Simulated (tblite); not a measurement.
Run report: C₄H₇NS₂Si, geometry relaxation (part 1 of 2)

C₄H₇NS₂Si, computed with GFN2-xTB geometry optimisation, gas phase (tblite 0.8.0).

It belongs to a series of runs on one base structure; here: constitutional isomer.

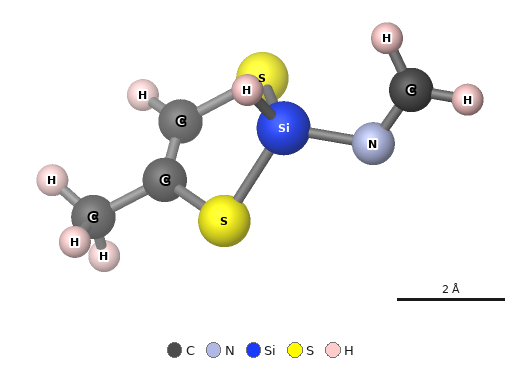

The starting structure (ball-and-stick view, seen at a tilt).

### Results in brief

```tsv
quantity	value
outcome	converged
total energy	−633.9184 eV
hardware	1 CPU thread, shared host
wall time	1.6 s
peak memory	0.18 GiB
```

### The input
```
{"job": {"kind": "relax", "xc": "GFN2-xTB", "basis": "xTB"}, "charge": 0, "multiplicity": 1}
C      3.847100    -0.368400    -0.558000
N      2.866100    -0.820700     0.167400
Si     1.368100     0.046500     0.082800
S      0.189400    -0.483400    -1.685300
C     -1.422700    -0.363300    -0.945000
C     -1.569500    -0.454500     0.313200
C     -2.968800    -0.337400     0.953600
S     -0.168000    -0.716700     1.381100
H      3.712200     0.504500    -1.187300
H      4.792000    -0.909200    -0.500100
H      1.483600     1.501700     0.215000
H     -2.312900    -0.201300    -1.632900
H     -3.645400     0.258600     0.364600
H     -3.329700    -1.356600     1.086600
H     -2.846200     0.202400     1.922400
```

The first line tells a small driver script what to run in tblite; the rest is the geometry in Å.

Command:
```bash
OMP_NUM_THREADS=1 python <driver script> task.json out
```

### What the program printed
```
step      E/eV     max force
  0    -633.13577    4.509
  1    -633.28399    3.341
  2    -633.45526    0.982
  3    -633.50411    1.313
  4    -633.56086    1.022
  5    -633.62630    0.353
  6    -633.63776    0.321
  7    -633.65012    0.305
  8    -633.65769    0.239
  9    -633.66634    0.246
 10    -633.67134    0.189
 11    -633.67531    0.145
 12    -633.67918    0.203
 13    -633.68421    0.214
 14    -633.69041    0.201
 15    -633.69793    0.219
 16    -633.70638    0.245
 17    -633.71505    0.313
 18    -633.72354    0.317
 19    -633.73287    0.282
 20    -633.74524    0.333
 21    -633.76205    0.349
 22    -633.77806    0.297
 23    -633.78869    0.353
 24    -633.79540    0.347
 25    -633.80087    0.388
 26    -633.80873    0.203
 27    -633.81449    0.169
 28    -633.82074    0.215
 29    -633.82664    0.290
 30    -633.83351    0.269
 31    -633.84140    0.197
 32    -633.84578    0.171
 33    -633.84856    0.172
 34    -633.85142    0.196
 35    -633.85540    0.197
 36    -633.86028    0.169
 37    -633.86511    0.158
 38    -633.86872    0.175
 39    -633.87361    0.204
 40    -633.87950    0.185
 41    -633.88518    0.303
 42    -633.88854    0.184
 43    -633.89187    0.147
 44    -633.89470    0.145
 45    -633.89749    0.100
 46    -633.89947    0.089
 47    -633.90071    0.077
 48    -633.90135    0.054
 49    -633.90182    0.076
 50    -633.90232    0.053
 51    -633.90294    0.070
 52    -633.90347    0.065
 53    -633.90395    0.051
 54    -633.90452    0.060
 55    -633.90531    0.091
 56    -633.90628    0.097
 57    -633.90724    0.089
 58    -633.90801    0.083
 59    -633.90870    0.071
 60    -633.90953    0.103
 61    -633.91048    0.112
 62    -633.91124    0.082
 63    -633.91172    0.056
 64    -633.91206    0.042
 65    -633.91230    0.034
 66    -633.91248    0.037
 67    -633.91264    0.026
 68    -633.91273    0.024
 69    -633.91280    0.032
 70    -633.91290    0.034
 71    -633.91303    0.030
 72    -633.91318    0.033
 73    -633.91333    0.028
 74    -633.91345    0.026
 75    -633.91357    0.026
 76    -633.91372    0.028
 77    -633.91390    0.033
 78    -633.91410    0.029
 79    -633.91425    0.029
 80    -633.91436    0.026
 81    -633.91443    0.020
 82    -633.91452    0.022
 83    -633.91464    0.036
 84    -633.91483    0.041
 85    -633.91507    0.076
 86    -633.91542    0.070
 87    -633.91613    0.077
 88    -633.91664    0.057
 89    -633.91715    0.059
 90    -633.91750    0.036
 91    -633.91765    0.042
 92    -633.91778    0.026
 93    -633.91785    0.025
 94    -633.91794    0.017
 95    -633.91798    0.017
 96    -633.91807    0.019
 97    -633.91814    0.022
 98    -633.91821    0.019
 99    -633.91827    0.015
100    -633.91830    0.014
101    -633.91833    0.011
102    -633.91836    0.012
103    -633.91838    0.010
```

### Trajectory as extended XYZ (Å, eV, eV/Å), 15 of the 104 frames kept, from step=0 to step=103
```
15
Properties=species:S:1:pos:R:3:forces:R:3 step=0 energy=-633.13577
C     3.8471   -0.3684   -0.5580   -1.8630  -1.2590   1.6820
N     2.8661   -0.8207    0.1674    1.6260   1.2450  -1.6220
Si    1.3681    0.0465    0.0828   -1.0300  -0.4950  -0.2400
S     0.1894   -0.4834   -1.6853    0.0120   0.3910  -0.3970
C    -1.4227   -0.3633   -0.9450   -0.0770   0.4410  -4.4870
C    -1.5695   -0.4545    0.3132   -1.4540   0.0870   3.8720
C    -2.9688   -0.3374    0.9536    1.6230   0.1530   0.8070
S    -0.1680   -0.7167    1.3811   -0.1520   0.1360   0.6630
H     3.7122    0.5045   -1.1873    0.4780  -0.0590  -0.0530
H     4.7920   -0.9092   -0.5001   -0.2500   0.2700  -0.1750
H     1.4836    1.5017    0.2150    0.0080  -0.0890  -0.0450
H    -2.3129   -0.2013   -1.6329    1.5020  -0.2830   0.6920
H    -3.6454    0.2586    0.3646   -0.0560  -0.0920  -0.4110
H    -3.3297   -1.3566    1.0866   -0.1960   0.2810   0.2350
H    -2.8462    0.2024    1.9224   -0.1700  -0.7250  -0.5210
15
Properties=species:S:1:pos:R:3:forces:R:3 step=7 energy=-633.65012
C     3.8011   -0.3801   -0.5346    0.1160   0.0660  -0.1420
N     2.8077   -0.7737    0.1177   -0.0520  -0.1260  -0.0870
Si    1.2639    0.0050    0.0563    0.0830  -0.0350  -0.0410
S     0.1864   -0.4166   -1.7583    0.0470   0.1130   0.0860
C    -1.3774   -0.3501   -0.9686   -0.0720   0.0390   0.0920
C    -1.5646   -0.4251    0.3486   -0.1090  -0.0420  -0.1480
C    -2.9205   -0.3358    0.9766   -0.0240  -0.0380   0.0110
S    -0.2097   -0.6765    1.4568    0.1930   0.1190   0.0290
H     3.7986    0.4921   -1.1928    0.0010   0.0450   0.0400
H     4.7535   -0.9028   -0.4966   -0.1890  -0.1500   0.1860
H     1.4630    1.4469    0.2028   -0.1660   0.0840  -0.0080
H    -2.2036   -0.2249   -1.6487    0.0260  -0.0420  -0.0130
H    -3.6028    0.2201    0.3363    0.0510   0.0220   0.0160
H    -3.3469   -1.3249    1.1349    0.0710  -0.1030   0.0070
H    -2.8531    0.1487    1.9477    0.0240   0.0480  -0.0290
15
Properties=species:S:1:pos:R:3:forces:R:3 step=15 energy=-633.69793
C     3.8029   -0.4127   -0.5435   -0.0450   0.0280   0.0870
N     2.7582   -0.7968    0.0310   -0.0380   0.0470   0.1050
Si    1.2588    0.0502    0.0341    0.0030   0.0620  -0.0760
S     0.1748   -0.3360   -1.7710    0.1190   0.0050  -0.0930
C    -1.3732   -0.3374   -0.9664   -0.0430  -0.0060  -0.0060
C    -1.5471   -0.4240    0.3489   -0.0860   0.0130  -0.0680
C    -2.8949   -0.3631    0.9823   -0.1600   0.0470   0.0540
S    -0.1917   -0.6032    1.4639    0.2160  -0.0160   0.0320
H     3.8578    0.5012   -1.1401    0.1810  -0.0530   0.0680
H     4.7112   -0.9990   -0.4377   -0.1000  -0.0280  -0.1110
H     1.3622    1.5032    0.1907    0.0620   0.0180  -0.0170
H    -2.1962   -0.2602   -1.6526   -0.1270  -0.0120   0.0020
H    -3.5824    0.1861    0.3500   -0.1090   0.0260  -0.1570
H    -3.3069   -1.3542    1.1521    0.0550  -0.1300   0.0340
H    -2.8377    0.1482    1.9365    0.0710  -0.0010   0.1470
15
Properties=species:S:1:pos:R:3:forces:R:3 step=22 energy=-633.77806
C     3.8023   -0.4903   -0.4747    0.0730  -0.1200  -0.0220
N     2.6485   -0.7308   -0.0529    0.0740   0.2250  -0.1800
Si    1.2402    0.2449   -0.0815   -0.0120   0.1550   0.1530
S     0.1125   -0.1819   -1.8492    0.0180  -0.0200  -0.0770
C    -1.4014   -0.3245   -0.9880   -0.0650   0.0270   0.0330
C    -1.5359   -0.3881    0.3319    0.2500   0.0070   0.0530
C    -2.8688   -0.4102    1.0010    0.1260  -0.1080   0.0440
S    -0.1172   -0.4737    1.3950   -0.2380  -0.0070   0.0820
H     4.1481    0.4595   -0.8892   -0.1060   0.0180   0.1080
H     4.5458   -1.2810   -0.4488   -0.0310  -0.0480   0.0360
H     1.2577    1.7025    0.1284    0.1970  -0.1320  -0.1640
H    -2.2716   -0.3481   -1.6150   -0.0540   0.0480  -0.2190
H    -3.6154    0.0523    0.3568    0.0070  -0.0350   0.1580
H    -3.1570   -1.4362    1.2115   -0.1080  -0.1150   0.0160
H    -2.7922    0.1079    1.9528   -0.1310   0.1040  -0.0230
15
Properties=species:S:1:pos:R:3:forces:R:3 step=29 energy=-633.82664
C     3.8111   -0.5274   -0.4470   -0.0450  -0.0280  -0.0040
N     2.6071   -0.6445   -0.1357    0.0150  -0.1740  -0.0710
Si    1.2215    0.3452   -0.1166    0.0990   0.1060  -0.0030
S     0.0816   -0.1066   -1.8778   -0.0760   0.0010   0.0500
C    -1.4288   -0.3073   -1.0083    0.0140  -0.0040   0.1430
C    -1.5344   -0.3782    0.3175    0.0640  -0.0250   0.0970
C    -2.8484   -0.4648    1.0291    0.0240   0.0140  -0.0610
S    -0.1066   -0.3938    1.3814   -0.2150   0.0950  -0.1690
H     4.2904    0.4169   -0.7166    0.0110  -0.0650   0.0470
H     4.4310   -1.4242   -0.4558   -0.0250   0.1620   0.0080
H     1.3009    1.7995    0.0353    0.0640  -0.0240  -0.0550
H    -2.2989   -0.3694   -1.6445    0.1040   0.0560   0.0160
H    -3.6294   -0.0425    0.4029   -0.0880  -0.0590  -0.0270
H    -3.0960   -1.5026    1.2553    0.0240   0.0650   0.0590
H    -2.8054    0.1020    1.9588    0.0300  -0.1190  -0.0320
15
Properties=species:S:1:pos:R:3:forces:R:3 step=37 energy=-633.86511
C     3.7925   -0.5807   -0.4212    0.0110   0.0520   0.0790
N     2.5574   -0.6459   -0.2498   -0.0020  -0.1360   0.0400
Si    1.2405    0.4344   -0.1761   -0.0620  -0.0150   0.0090
S     0.0427   -0.0131   -1.8932   -0.0060   0.0270  -0.0680
C    -1.4405   -0.2822   -1.0063   -0.0290   0.0610   0.0040
C    -1.5440   -0.3539    0.3175    0.0000  -0.0070   0.0060
C    -2.8460   -0.5216    1.0399    0.0530  -0.0040   0.0540
S    -0.1082   -0.2215    1.3565   -0.0740   0.0280  -0.0700
H     4.3525    0.3522   -0.5143    0.0020  -0.0260  -0.0070
H     4.3693   -1.5031   -0.4629   -0.0640   0.0800  -0.0300
H     1.3894    1.8856   -0.0699    0.0730  -0.0370   0.0040
H    -2.2957   -0.3602   -1.6556   -0.0570  -0.0490   0.0320
H    -3.6813   -0.1805    0.4274    0.1240  -0.0260   0.0390
H    -3.0265   -1.5588    1.3236    0.1110  -0.0420  -0.1050
H    -2.8063    0.0515    1.9625   -0.0800   0.0940   0.0120
15
Properties=species:S:1:pos:R:3:forces:R:3 step=44 energy=-633.89470
C     3.7579   -0.6129   -0.3785    0.0610  -0.0150  -0.0350
N     2.5149   -0.6989   -0.2907    0.0070   0.0230  -0.0210
Si    1.2497    0.4507   -0.2358   -0.1320   0.0000   0.0610
S    -0.0039    0.0731   -1.9298   -0.0210   0.0160   0.0200
C    -1.4634   -0.2323   -1.0113   -0.0140  -0.0170  -0.0040
C    -1.5416   -0.3015    0.3144   -0.0230   0.0590   0.0120
C    -2.8174   -0.5573    1.0558   -0.0190   0.0180  -0.0410
S    -0.1177   -0.0595    1.3319    0.0490  -0.0620   0.0430
H     4.3223    0.3222   -0.3711   -0.0530  -0.0010   0.0050
H     4.3431   -1.5222   -0.4782   -0.0190  -0.0160   0.0480
H     1.5055    1.8829   -0.1284    0.0680   0.0200  -0.0320
H    -2.3281   -0.3764   -1.6359   -0.0250  -0.0170  -0.0230
H    -3.6728   -0.2949    0.4388   -0.0150   0.0050  -0.0470
H    -2.9088   -1.6086    1.3304    0.1030   0.0220   0.0230
H    -2.8440    0.0379    1.9665    0.0330  -0.0350  -0.0080
15
Properties=species:S:1:pos:R:3:forces:R:3 step=52 energy=-633.90347
C     3.7359   -0.6310   -0.3618   -0.0060  -0.0030  -0.0070
N     2.4890   -0.7037   -0.3282   -0.0140   0.0070   0.0310
Si    1.2444    0.4705   -0.2531   -0.0520  -0.0060  -0.0120
S    -0.0297    0.1299   -1.9401   -0.0250  -0.0010   0.0050
C    -1.4762   -0.2102   -1.0153   -0.0060   0.0190  -0.0050
C    -1.5460   -0.2616    0.3112    0.0360  -0.0190   0.0000
C    -2.8039   -0.5708    1.0576    0.0250  -0.0130  -0.0100
S    -0.1192   -0.0129    1.3260    0.0580   0.0030  -0.0300
H     4.3016    0.3016   -0.3018   -0.0060  -0.0380  -0.0110
H     4.3116   -1.5468   -0.4588    0.0010   0.0200   0.0250
H     1.5745    1.8894   -0.1754   -0.0030   0.0140   0.0150
H    -2.3432   -0.3876   -1.6294    0.0120   0.0250  -0.0250
H    -3.6730   -0.3665    0.4372   -0.0060  -0.0030   0.0190
H    -2.8171   -1.6223    1.3431    0.0030  -0.0140   0.0290
H    -2.8530    0.0244    1.9668   -0.0180   0.0090  -0.0250
```

Hardware used: one thread of Arm Neoverse N1. The machine was shared with other jobs.
